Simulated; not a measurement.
## Si₃₀C₃₂As: geometry relaxation (part 1 of 2)

- system: Si₃₀C₃₂As (defect cell, 63 atoms in the cell)
- method: DFT, PBEsol, PAW, plane waves

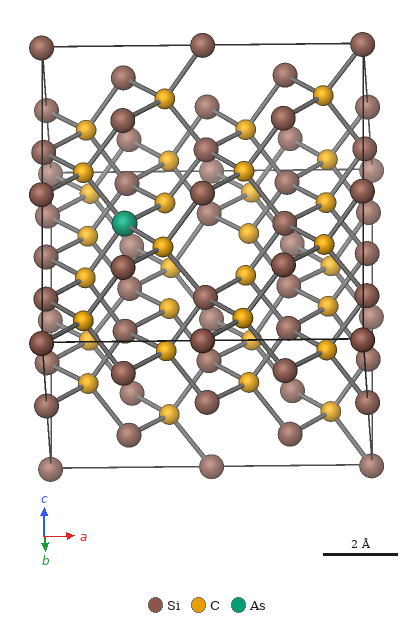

The input geometry (ball-and-stick view of the cell of the calculation, seen at an oblique angle). An atom can appear more than once, as a periodic image.

**Input**
```yaml
crystal:
  lattice:
    - [8.713706, 0.000000, 0.000000]
    - [0.000000, 8.713706, 0.000000]
    - [0.000000, 0.000000, 8.713706]
  atoms:
    - { symbol: Si, position: [0.998326, 0.998920, 0.995448] }
    - { symbol: Si, position: [0.997591, 0.999485, 0.499457] }
    - { symbol: Si, position: [0.999649, 0.503901, 0.998892] }
    - { symbol: Si, position: [0.998350, 0.501751, 0.502301] }
    - { symbol: Si, position: [0.499761, 0.000970, 0.999455] }
    - { symbol: Si, position: [0.499578, 0.000182, 0.498836] }
    - { symbol: Si, position: [0.499861, 0.501059, 0.004086] }
    - { symbol: Si, position: [0.245837, 0.251290, 0.999120] }
    - { symbol: Si, position: [0.249522, 0.749749, 0.002090] }
    - { symbol: Si, position: [0.251675, 0.748306, 0.497653] }
    - { symbol: Si, position: [0.749702, 0.251354, 0.002281] }
    - { symbol: Si, position: [0.748604, 0.246477, 0.498762] }
    - { symbol: Si, position: [0.751527, 0.749223, 0.999310] }
    - { symbol: Si, position: [0.747251, 0.748609, 0.500732] }
    - { symbol: Si, position: [0.252079, 0.997791, 0.249397] }
    - { symbol: Si, position: [0.251094, 0.002372, 0.748515] }
    - { symbol: Si, position: [0.244435, 0.501806, 0.248476] }
    - { symbol: Si, position: [0.250275, 0.501694, 0.748120] }
    - { symbol: Si, position: [0.751739, 0.998386, 0.252358] }
    - { symbol: Si, position: [0.751085, 0.002554, 0.750324] }
    - { symbol: Si, position: [0.753738, 0.496936, 0.249903] }
    - { symbol: Si, position: [0.748705, 0.499441, 0.744967] }
    - { symbol: Si, position: [0.004852, 0.248779, 0.251956] }
    - { symbol: Si, position: [0.997791, 0.252108, 0.750109] }
    - { symbol: Si, position: [0.994579, 0.750904, 0.250454] }
    - { symbol: Si, position: [0.995580, 0.749099, 0.746363] }
    - { symbol: Si, position: [0.501748, 0.247516, 0.251467] }
    - { symbol: Si, position: [0.503765, 0.246968, 0.750675] }
    - { symbol: Si, position: [0.498765, 0.749055, 0.250792] }
    - { symbol: Si, position: [0.499298, 0.746706, 0.747483] }
    - { symbol: C, position: [0.124550, 0.128604, 0.125843] }
    - { symbol: C, position: [0.125050, 0.124910, 0.625706], spin: 0.125 }
    - { symbol: C, position: [0.125833, 0.624996, 0.125198] }
    - { symbol: C, position: [0.124652, 0.625308, 0.623924] }
    - { symbol: C, position: [0.621958, 0.118981, 0.124841] }
    - { symbol: C, position: [0.625311, 0.124140, 0.624084] }
    - { symbol: C, position: [0.626460, 0.624762, 0.122896] }
    - { symbol: C, position: [0.626226, 0.625049, 0.627150], spin: 0.125 }
    - { symbol: C, position: [0.375986, 0.371694, 0.124995] }
    - { symbol: C, position: [0.372034, 0.376172, 0.627381], spin: 0.125 }
    - { symbol: C, position: [0.371732, 0.876452, 0.124615] }
    - { symbol: C, position: [0.376214, 0.879420, 0.622484] }
    - { symbol: C, position: [0.875759, 0.373146, 0.122471] }
    - { symbol: C, position: [0.873806, 0.374060, 0.621688] }
    - { symbol: C, position: [0.874763, 0.874521, 0.127839] }
    - { symbol: C, position: [0.874932, 0.874739, 0.620944] }
    - { symbol: C, position: [0.372768, 0.127058, 0.372239], spin: 0.125 }
    - { symbol: C, position: [0.378395, 0.127163, 0.873415] }
    - { symbol: C, position: [0.378155, 0.625355, 0.376068], spin: 0.125 }
    - { symbol: C, position: [0.376933, 0.622766, 0.874435] }
    - { symbol: C, position: [0.875016, 0.124478, 0.373825] }
    - { symbol: C, position: [0.872091, 0.121498, 0.876317] }
    - { symbol: C, position: [0.873139, 0.627895, 0.378988] }
    - { symbol: C, position: [0.871112, 0.622549, 0.872904] }
    - { symbol: C, position: [0.124022, 0.371876, 0.374998], spin: 0.125 }
    - { symbol: C, position: [0.126552, 0.373171, 0.875207] }
    - { symbol: C, position: [0.122012, 0.871563, 0.376561] }
    - { symbol: C, position: [0.124718, 0.874322, 0.874477] }
    - { symbol: C, position: [0.623743, 0.372466, 0.377820], spin: 0.125 }
    - { symbol: C, position: [0.623489, 0.376202, 0.872568] }
    - { symbol: C, position: [0.628158, 0.873243, 0.372201] }
    - { symbol: C, position: [0.627331, 0.874431, 0.872522] }
    - { symbol: As, position: [0.249919, 0.243766, 0.502757], spin: 0.125 }
  symmetry: { detect: false }
kpoints:
  mp_grid: { grid: [1, 1, 1], shift: [0.25, 0.25, 0.25] }
hamiltonian:
  xc: pbesol
magnetization:
  spin_polarized: true
scf:
  occupations: { method: fermi_dirac, width: 0.01 }
relax:
  f_tol: 0.03
  max_steps: 80
  escape_saddle: false
  adjacent_minimum: "off"
output:
  forces: true
  eigenvalues: true
  populations: true
  write_density: true
  write_potential: true
  elf: true
  volumetric_format: npy
```

Hardware: 1 × NVIDIA H100 80GB HBM3, 4 threads of AMD EPYC, 45 GiB of memory available, shared host.

Command:
```bash
dft run in.yaml --threads 4 --pin off --max-ram 42750MiB --runs-dir r --events-out ev --progress --plain --backend cuda --devices 0, --max-vram 37GiB
```

**Log**
```
Pseudopotentials: kind: paw
Functional definition: PBEsol
  exchange = pbesol_x
  correlation = pbesol_c
Crystal: 63 atoms, lattice volume = 661.620 Å³
Basis set: ecut = 420 eV, 13037 PW (Γ), exchange–correlation on 120×120×120 points (8 copies of the dense FFT grid, shifted against one another)
Bands: 195, of which v1, the nominal top of the filled ones, is band 132 counted from 1 (131 counted from 0)
Symmetry: 1 space group operations
k-points: 1
Non-local potential: Si, projectors of the file, l = 0: 2, l = 1: 2, l = 2: 2
Non-local potential: C, projectors of the file, l = 0: 2, l = 1: 2, l = 2: 1
Non-local potential: As, projectors of the file, l = 0: 2, l = 1: 2, l = 2: 3, l = 3: 1
PAW form: soft (Blöchl's): semilocal exchange-correlation on the pseudo side does not see the compensation charge
PAW frozen core: Si, regenerated for the run's functional, and the local potential with it (the file was generated under x = pbe(κ = 0.804, μ = 0.2195149727645171), c = pbe(β = 0.06672455060314922))
PAW frozen core: C, regenerated for the run's functional, and the local potential with it (the file was generated under x = pbe(κ = 0.804, μ = 0.2195149727645171), c = pbe(β = 0.06672455060314922))
PAW frozen core: As, regenerated for the run's functional, and the local potential with it (the file was generated under x = pbe(κ = 0.804, μ = 0.2195149727645171), c = pbe(β = 0.06672455060314922))
PAW one-centre angular grid: Si, 110 points (default); XC on 64 Gauss nodes
PAW one-centre angular grid: C, 110 points (default); XC on 64 Gauss nodes
PAW one-centre angular grid: As, 590 points (default); XC on 64 Gauss nodes
Initial density: superposition of atomic densities (chi_scale 0.1, normalization cell)
Starting moments: Σ|m| = 1 μB on 8 of 63 sites
Initial wavefunctions: pseudopotential atomic-orbital guess
Functional: x = pbesol(κ = 0.804, μ = 0.12345679012345678), c = pbesol(β = 0.046)
SCF iter   1: F=—  HF=-31409.171987 eV  |F-HF|=—  |Δ(HF+E_count)|=         —  Δρ=7.26e-2 (↑7.26e-2 ↓7.25e-2)  dr2=1.73e2  dr2_m=1.86e-1  M=0.995 μB ∫|m|=1.101 μB  β_m=0.30  ethr=3.10e-3  ⟨swp⟩=6.0  Hψ=1612  notcnv=0  defer=105
preconditioner: auto → Resta (q_TF=auto, 2.339 Å⁻¹)  ε∞=4.3  [insulator: Δε(μ)=0.119 eV  Ē_g=12.636 eV  σ=0.010 eV  W_gap=0.99  n_scr=146 (ndim 8)  ℏωp=23.0 eV  f_vac=0.000  D(μ)=0.51/eV (n_scr^D=0)  ε∞_Penn≈4.3]
spin=Collinear: Resta preconditioning applied to the charge; magnetization (m = ρ↑ − ρ↓) channel mixes plain (no charge-response kernel on spin).
SCF iter   2: F=—  HF=-31373.466563 eV  |F-HF|=—  |Δ(HF+E_count)|=    3.57e1  Δρ=4.26e-2 (↑4.26e-2 ↓4.24e-2)  dr2=5.89e1  dr2_m=1.07e-1  M=1.000 μB ∫|m|=1.162 μB  β_m=0.30  ethr=3.10e-3  ⟨swp⟩=3.0  Hψ=728  notcnv=0  defer=112
SCF iter   3: F=—  HF=-31360.542842 eV  |F-HF|=—  |Δ(HF+E_count)|=    1.29e1  Δρ=2.13e-2 (↑2.13e-2 ↓2.12e-2)  dr2=1.67e1  dr2_m=4.62e-2  M=1.000 μB ∫|m|=1.143 μB  β_m=0.30  ethr=3.10e-3  ⟨swp⟩=4.0  Hψ=567  notcnv=0  defer=112
SCF iter   4: F=—  HF=-31358.225301 eV  |F-HF|=—  |Δ(HF+E_count)|=    2.32e0  Δρ=1.44e-2 (↑1.44e-2 ↓1.44e-2)  dr2=6.40e0  dr2_m=3.28e-2  M=1.000 μB ∫|m|=1.244 μB  β_m=0.30  ethr=3.10e-3  ⟨swp⟩=3.0  Hψ=674  notcnv=0  defer=118
SCF iter   5: F=—  HF=-31358.456400 eV  |F-HF|=—  |Δ(HF+E_count)|=   2.31e-1  Δρ=1.47e-2 (↑1.47e-2 ↓1.36e-2)  dr2=1.11e1  dr2_m=1.72e-2  M=1.000 μB ∫|m|=1.177 μB  β_m=0.30  ethr=2.43e-3  ⟨swp⟩=2.5  Hψ=473  notcnv=0  defer=118
SCF iter   6: F=—  HF=-31357.765614 eV  |F-HF|=—  |Δ(HF+E_count)|=   6.91e-1  Δρ=1.20e-2 (↑1.20e-2 ↓1.04e-2)  dr2=7.28e0  dr2_m=2.07e-2  M=1.000 μB ∫|m|=1.330 μB  β_m=0.30  ethr=2.43e-3  ⟨swp⟩=1.5  Hψ=451  notcnv=0  defer=118
SCF iter   7: F=—  HF=-31357.334692 eV  |F-HF|=—  |Δ(HF+E_count)|=   4.31e-1  Δρ=6.59e-3 (↑6.59e-3 ↓5.06e-3)  dr2=1.84e0  dr2_m=2.44e-2  M=1.000 μB ∫|m|=1.444 μB  β_m=0.30  ethr=2.43e-3  ⟨swp⟩=2.0  Hψ=283  notcnv=0  defer=118
SCF iter   8: F=—  HF=-31357.283259 eV  |F-HF|=—  |Δ(HF+E_count)|=   5.14e-2  Δρ=6.14e-3 (↑6.14e-3 ↓4.11e-3)  dr2=1.40e0  dr2_m=2.83e-2  M=1.001 μB ∫|m|=1.611 μB  β_m=0.30  ethr=6.99e-4  ⟨swp⟩=1.0  Hψ=272  notcnv=0  defer=118
SCF iter   9: F=—  HF=-31357.218698 eV  |F-HF|=—  |Δ(HF+E_count)|=   6.46e-2  Δρ=2.45e-3 (↑2.45e-3 ↓2.00e-3)  dr2=2.59e-2  dr2_m=2.73e-2  M=1.087 μB ∫|m|=1.766 μB  β_m=0.30  ethr=5.31e-4  ⟨swp⟩=1.5  Hψ=362  notcnv=0  defer=118
SCF iter  10: F=—  HF=-31357.242477 eV  |F-HF|=—  |Δ(HF+E_count)|=   2.38e-2  Δρ=4.47e-3 (↑4.47e-3 ↓2.07e-3)  dr2=3.92e-1  dr2_m=3.30e-2  M=1.044 μB ∫|m|=1.910 μB  β_m=0.30  ethr=9.86e-6  ⟨swp⟩=4.0  Hψ=405  notcnv=0  defer=115
SCF iter  11: F=—  HF=-31357.262020 eV  |F-HF|=—  |Δ(HF+E_count)|=   1.95e-2  Δρ=4.43e-3 (↑4.43e-3 ↓2.09e-3)  dr2=4.75e-1  dr2_m=2.61e-2  M=1.000 μB ∫|m|=1.938 μB  β_m=0.30  ethr=9.86e-6  ⟨swp⟩=3.0  Hψ=430  notcnv=0  defer=115
SCF iter  12: F=—  HF=-31357.270815 eV  |F-HF|=—  |Δ(HF+E_count)|=   8.80e-3  Δρ=4.19e-3 (↑4.19e-3 ↓1.78e-3)  dr2=3.74e-1  dr2_m=2.66e-2  M=1.000 μB ∫|m|=2.040 μB  β_m=0.30  ethr=9.86e-6  ⟨swp⟩=2.0  Hψ=315  notcnv=0  defer=115
SCF iter  13: F=—  HF=-31357.269519 eV  |F-HF|=—  |Δ(HF+E_count)|=   1.30e-3  Δρ=2.06e-3 (↑2.06e-3 ↓1.50e-3)  dr2=5.88e-3  dr2_m=1.91e-2  M=1.000 μB ∫|m|=2.117 μB  β_m=0.30  ethr=9.86e-6  ⟨swp⟩=3.0  Hψ=400  notcnv=0  defer=115
SCF iter  14: F=—  HF=-31357.283740 eV  |F-HF|=—  |Δ(HF+E_count)|=   1.42e-2  Δρ=2.49e-3 (↑2.49e-3 ↓1.49e-3)  dr2=2.35e-2  dr2_m=2.32e-2  M=1.000 μB ∫|m|=2.212 μB  β_m=0.30  ethr=2.24e-6  ⟨swp⟩=2.0  Hψ=598  notcnv=0  defer=115
SCF iter  15: F=—  HF=-31357.298310 eV  |F-HF|=—  |Δ(HF+E_count)|=   1.46e-2  Δρ=2.80e-3 (↑2.80e-3 ↓1.50e-3)  dr2=3.25e-2  dr2_m=2.74e-2  M=1.000 μB ∫|m|=2.302 μB  β_m=0.30  ethr=2.24e-6  ⟨swp⟩=2.0  Hψ=484  notcnv=0  defer=115
SCF iter  16: F=—  HF=-31357.315815 eV  |F-HF|=—  |Δ(HF+E_count)|=   1.75e-2  Δρ=2.88e-3 (↑2.88e-3 ↓1.47e-3)  dr2=3.36e-2  dr2_m=2.85e-2  M=1.000 μB ∫|m|=2.377 μB  β_m=0.30  ethr=2.24e-6  ⟨swp⟩=2.0  Hψ=483  notcnv=0  defer=115
SCF iter  17: F=—  HF=-31357.331454 eV  |F-HF|=—  |Δ(HF+E_count)|=   1.56e-2  Δρ=2.41e-3 (↑2.41e-3 ↓2.11e-3)  dr2=2.58e-3  dr2_m=3.09e-2  M=1.000 μB ∫|m|=2.451 μB  β_m=0.30  ethr=2.24e-6  ⟨swp⟩=2.5  Hψ=492  notcnv=0  defer=115
SCF iter  18: F=—  HF=-31357.350267 eV  |F-HF|=—  |Δ(HF+E_count)|=   1.88e-2  Δρ=2.28e-3 (↑2.28e-3 ↓1.96e-3)  dr2=4.68e-3  dr2_m=2.69e-2  M=1.000 μB ∫|m|=2.498 μB  β_m=0.30  ethr=9.80e-7  ⟨swp⟩=2.5  Hψ=519  notcnv=0  defer=115
SCF iter  19: F=—  HF=-31357.368015 eV  |F-HF|=—  |Δ(HF+E_count)|=   1.77e-2  Δρ=2.70e-3 (↑1.65e-3 ↓2.70e-3)  dr2=2.58e-2  dr2_m=2.80e-2  M=1.000 μB ∫|m|=2.549 μB  β_m=0.30  ethr=9.80e-7  ⟨swp⟩=2.5  Hψ=609  notcnv=0  defer=115
SCF iter  20: F=—  HF=-31357.385601 eV  |F-HF|=—  |Δ(HF+E_count)|=   1.76e-2  Δρ=2.79e-3 (↑1.32e-3 ↓2.79e-3)  dr2=5.17e-2  dr2_m=2.44e-2  M=1.000 μB ∫|m|=2.585 μB  β_m=0.30  ethr=9.80e-7  ⟨swp⟩=2.5  Hψ=603  notcnv=0  defer=115
Mixer restart at iter 21: flushing history
spin-set hold released at iteration 21 (site moments' squared step at or under half its running peak, from the soft ceiling on): the magnetisation degrees of freedom join the quasi-Newton model from the next iteration; the mixer history was flushed
relax step   1: F+E_penalty+E_count = -31357.41599091 eV  Δ(F+E_penalty+E_count) = +0.000e0 eV  max|allowed force component| = 2.452e0 eV/Å  Δτ_max = 0.0000 Å  (30 SCF iters, dr2 threshold 2.25e-5 eV, accepted)
Initial density: handed on by an earlier stage of this run
Starting moments: Σ|m| = 1 μB on 8 of 63 sites; this step starts from the density that it was given
Initial wavefunctions: those handed on with the density
preconditioner: auto → Resta (q_TF=auto, 2.339 Å⁻¹)  ε∞=4.8  [insulator: Δε(μ)=0.484 eV  Ē_g=11.807 eV  σ=0.010 eV  W_gap=1.00  n_scr=146 (ndim 8)  ℏωp=23.0 eV  f_vac=0.000  D(μ)=0.00/eV (n_scr^D=0)  ε∞_Penn≈4.8]
spin=Collinear: Resta preconditioning applied to the charge; magnetization (m = ρ↑ − ρ↓) channel mixes plain (no charge-response kernel on spin).
the starting moments were not kept: 1 of 8 ended reversed and 3 kept their direction, counting a site from 0.1 of the cell's largest site moment. The largest reversed, site 39 (counted from 0, in the order of the report's site_moments_mub), started with +0.125 μB and closes at -3.4e-1 μB in its sphere.
relax step   2: F+E_penalty+E_count = -31358.52082006 eV  Δ(F+E_penalty+E_count) = -1.105e0 eV  max|allowed force component| = 1.122e0 eV/Å  Δτ_max = 0.0913 Å  (7 SCF iters, dr2 threshold 1.00e-4 eV, accepted)
preconditioner: auto → Resta (q_TF=auto, 2.339 Å⁻¹)  ε∞=4.8  [insulator: Δε(μ)=0.425 eV  Ē_g=11.819 eV  σ=0.010 eV  W_gap=1.00  n_scr=146 (ndim 8)  ℏωp=23.0 eV  f_vac=0.000  D(μ)=0.00/eV (n_scr^D=0)  ε∞_Penn≈4.8]
spin=Collinear: Resta preconditioning applied to the charge; magnetization (m = ρ↑ − ρ↓) channel mixes plain (no charge-response kernel on spin).
the starting moments were not kept: 1 of 8 ended reversed and 3 kept their direction, counting a site from 0.1 of the cell's largest site moment. The largest reversed, site 39 (counted from 0, in the order of the report's site_moments_mub), started with +0.125 μB and closes at -3.2e-1 μB in its sphere.
relax step   3: F+E_penalty+E_count = -31358.81743365 eV  Δ(F+E_penalty+E_count) = -2.966e-1 eV  max|allowed force component| = 2.892e-1 eV/Å  Δτ_max = 0.1150 Å  (8 SCF iters, dr2 threshold 7.87e-5 eV, accepted)
preconditioner: auto → Resta (q_TF=auto, 2.339 Å⁻¹)  ε∞=4.8  [insulator: Δε(μ)=0.335 eV  Ē_g=11.791 eV  σ=0.010 eV  W_gap=1.00  n_scr=146 (ndim 8)  ℏωp=23.0 eV  f_vac=0.000  D(μ)=0.00/eV (n_scr^D=0)  ε∞_Penn≈4.8]
spin=Collinear: Resta preconditioning applied to the charge; magnetization (m = ρ↑ − ρ↓) channel mixes plain (no charge-response kernel on spin).
iter 9 did not close the SCF: its close was put off for a magnetic moment that had not settled (scf_convergence_deferred on its scf_iter line)
SCF iter   9: F=-31358.861793 eV  HF=-31358.861793 eV  |F-HF|=3.01e-8  |Δ(HF+E_count)|=   3.43e-7  Δρ=4.50e-6 (↑3.75e-6 ↓4.50e-6)  dr2=8.98e-8  dr2_m=9.40e-8  M=1.000 μB ∫|m|=2.636 μB  β_m=0.95  ethr=7.43e-11  ⟨swp⟩=6.0  Hψ=2163  notcnv=0
SCF iter  10: F=-31358.861794 eV  HF=-31358.861794 eV  |F-HF|=5.60e-9  |Δ(HF+E_count)|=   2.57e-7  Δρ=3.57e-6 (↑2.69e-6 ↓3.57e-6)  dr2=6.44e-8  dr2_m=5.31e-8  M=1.000 μB ∫|m|=2.636 μB  ethr=3.41e-11  ⟨swp⟩=6.0  Hψ=2147  notcnv=0
the starting moments were not kept: 1 of 8 ended reversed and 3 kept their direction, counting a site from 0.1 of the cell's largest site moment. The largest reversed, site 39 (counted from 0, in the order of the report's site_moments_mub), started with +0.125 μB and closes at -3.2e-1 μB in its sphere.
SCF 4 converged in 10 iterations: F = -31358.861794 eV  dr2 = 6.44e-8
  greatest PAW one-centre occupation: 1.000 electrons in one spin orbital (limit 2), on the As atom at site 62 (counted from 0), in its partial waves of l = 2
relax step   4: F+E_penalty+E_count = -31358.86179367 eV  Δ(F+E_penalty+E_count) = -4.436e-2 eV  max|allowed force component| = 4.005e-2 eV/Å  Δτ_max = 0.0670 Å  (10 SCF iters, dr2 threshold 5.56e-6 eV, accepted)
SCF iter   1: F=—  HF=-31358.863738 eV  |F-HF|=—  |Δ(HF+E_count)|=         —  Δρ=2.09e-4 (↑1.82e-4 ↓2.09e-4)  dr2=1.07e-3  dr2_m=2.80e-5  M=1.000 μB ∫|m|=2.637 μB  β_m=0.30  ethr=4.22e-6  ⟨swp⟩=3.0  Hψ=871  notcnv=0  defer=115
preconditioner: auto → Resta (q_TF=auto, 2.339 Å⁻¹)  ε∞=4.8  [insulator: Δε(μ)=0.371 eV  Ē_g=11.791 eV  σ=0.010 eV  W_gap=1.00  n_scr=146 (ndim 8)  ℏωp=23.0 eV  f_vac=0.000  D(μ)=0.00/eV (n_scr^D=0)  ε∞_Penn≈4.8]
spin=Collinear: Resta preconditioning applied to the charge; magnetization (m = ρ↑ − ρ↓) channel mixes plain (no charge-response kernel on spin).
SCF iter   2: F=—  HF=-31358.863568 eV  |F-HF|=—  |Δ(HF+E_count)|=   1.70e-4  Δρ=1.36e-4 (↑1.19e-4 ↓1.36e-4)  dr2=3.99e-4  dr2_m=1.50e-5  M=1.000 μB ∫|m|=2.637 μB  β_m=0.53  ethr=4.07e-7  ⟨swp⟩=1.0  Hψ=450  notcnv=0  defer=115
SCF iter   3: F=—  HF=-31358.862513 eV  |F-HF|=—  |Δ(HF+E_count)|=   1.05e-3  Δρ=5.99e-5 (↑4.59e-5 ↓5.99e-5)  dr2=1.28e-4  dr2_m=1.73e-6  M=1.000 μB ∫|m|=2.637 μB  β_m=0.47  ethr=1.52e-7  ⟨swp⟩=2.0  Hψ=469  notcnv=0  defer=115
SCF iter   4: F=—  HF=-31358.863466 eV  |F-HF|=—  |Δ(HF+E_count)|=   9.53e-4  Δρ=2.15e-5 (↑2.15e-5 ↓1.74e-5)  dr2=7.68e-6  dr2_m=8.53e-7  M=1.000 μB ∫|m|=2.637 μB  β_m=0.54  ethr=4.88e-8  ⟨swp⟩=2.0  Hψ=468  notcnv=0  defer=115
SCF iter   5: F=—  HF=-31358.862666 eV  |F-HF|=—  |Δ(HF+E_count)|=   8.00e-4  Δρ=9.26e-6 (↑8.93e-6 ↓9.26e-6)  dr2=9.76e-7  dr2_m=3.43e-7  M=1.000 μB ∫|m|=2.636 μB  β_m=0.72  ethr=2.92e-9  ⟨swp⟩=2.5  Hψ=493  notcnv=0  defer=115
SCF iter   6: F=—  HF=-31358.862667 eV  |F-HF|=—  |Δ(HF+E_count)|=   6.21e-7  Δρ=5.89e-6 (↑5.08e-6 ↓5.89e-6)  dr2=1.06e-7  dr2_m=1.73e-7  M=1.000 μB ∫|m|=2.636 μB  β_m=0.86  ethr=3.71e-10  ⟨swp⟩=2.5  Hψ=509  notcnv=0  defer=115
SCF iter   7: F=—  HF=-31358.862667 eV  |F-HF|=—  |Δ(HF+E_count)|=   3.90e-7  Δρ=5.08e-6 (↑4.04e-6 ↓5.08e-6)  dr2=1.63e-7  dr2_m=1.11e-7  M=1.000 μB ∫|m|=2.636 μB  β_m=0.93  ethr=3.80e-11  ⟨swp⟩=17.5  Hψ=3641  notcnv=0
SCF iter   8: F=—  HF=-31358.862667 eV  |F-HF|=—  |Δ(HF+E_count)|=   4.43e-7  Δρ=3.44e-6 (↑2.82e-6 ↓3.44e-6)  dr2=1.46e-7  dr2_m=4.26e-8  M=1.000 μB ∫|m|=2.636 μB  β_m=0.96  ethr=4.04e-11  ⟨swp⟩=3.0  Hψ=543  notcnv=0
iter 9 did not close the SCF: its close was put off for a magnetic moment that had not settled (scf_convergence_deferred on its scf_iter line)
SCF iter   9: F=-31358.862668 eV  HF=-31358.862668 eV  |F-HF|=6.95e-8  |Δ(HF+E_count)|=   2.23e-7  Δρ=2.31e-6 (↑1.29e-6 ↓2.31e-6)  dr2=9.64e-8  dr2_m=1.08e-8  M=1.000 μB ∫|m|=2.636 μB  β_m=0.91  ethr=3.80e-11  ⟨swp⟩=6.0  Hψ=2185  notcnv=0
iter 10 did not close the SCF: its close was put off for a magnetic moment that had not settled (scf_convergence_deferred on its scf_iter line)
SCF iter  10: F=-31358.862668 eV  HF=-31358.862668 eV  |F-HF|=1.71e-8  |Δ(HF+E_count)|=   2.68e-8  Δρ=1.05e-6 (↑6.18e-7 ↓1.05e-6)  dr2=2.32e-8  dr2_m=2.18e-9  M=1.000 μB ∫|m|=2.636 μB  β_m=0.86  ethr=3.67e-11  ⟨swp⟩=6.0  Hψ=2084  notcnv=0
SCF iter  11: F=-31358.862668 eV  HF=-31358.862668 eV  |F-HF|=2.51e-9  |Δ(HF+E_count)|=   3.53e-9  Δρ=3.76e-7 (↑2.17e-7 ↓3.76e-7)  dr2=3.52e-9  dr2_m=2.24e-10  M=1.000 μB ∫|m|=2.636 μB  ethr=8.82e-12  ⟨swp⟩=6.0  Hψ=1966  notcnv=0
the starting moments were not kept: 1 of 8 ended reversed and 3 kept their direction, counting a site from 0.1 of the cell's largest site moment. The largest reversed, site 39 (counted from 0, in the order of the report's site_moments_mub), started with +0.125 μB and closes at -3.2e-1 μB in its sphere.
SCF 5 converged in 11 iterations: F = -31358.862668 eV  dr2 = 3.52e-9
relax step   5: F+E_penalty+E_count = -31358.86266774 eV  Δ(F+E_penalty+E_count) = -8.741e-4 eV  max|allowed force component| = 1.104e-2 eV/Å  Δτ_max = 0.0042 Å  (11 SCF iters, accepted)
```

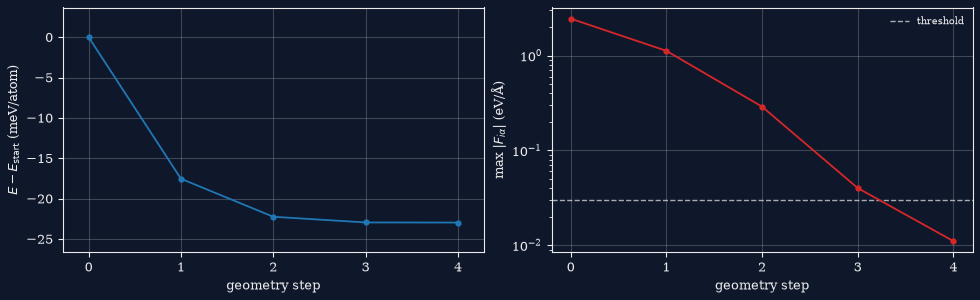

Progress of the relaxation, step by step (the first geometry is step 0 here and step 1 in the log).

Run time: the PBEsol relaxation behind this (63 atoms in its input) needed 23 s of wall time on one NVIDIA H100 GPU, with 4 threads of AMD EPYC 7R13. The machine was shared, so the time is rough. The program was a development build.
